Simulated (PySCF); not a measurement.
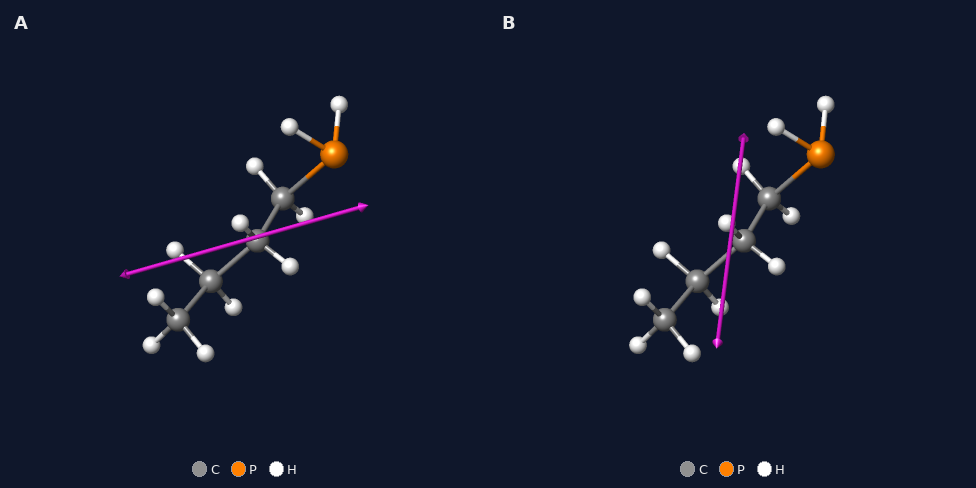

The double arrows show the directions of two transition dipoles from the ground state (lengths mean nothing). Geometry: a distorted geometry made from a computed GFN2-xTB structure, not a minimum. Method: TDDFT ωB97X-D/def2-SVPD, vertical, gas phase, core orbitals frozen in the response (PySCF 2.14.0).

One belongs to singlet state 2 and one to singlet state 4. Which is which?

Answer. A: state 4, 8.26 eV (150 nm), oscillator strength 0.031, of mixed character, with the largest part HOMO−1 → LUMO (weight 0.42).
B: state 2, 7.09 eV (175 nm), oscillator strength 0.063, mainly HOMO → LUMO+2 (weight 0.90).

Timing: the TDDFT wB97X-D/def2-SVPD run behind this (16 atoms in its input) took 29 s of wall time on one thread of Arm Neoverse V1, with a peak memory of 0.8 GiB. The host was shared with other jobs, which can slow a run.
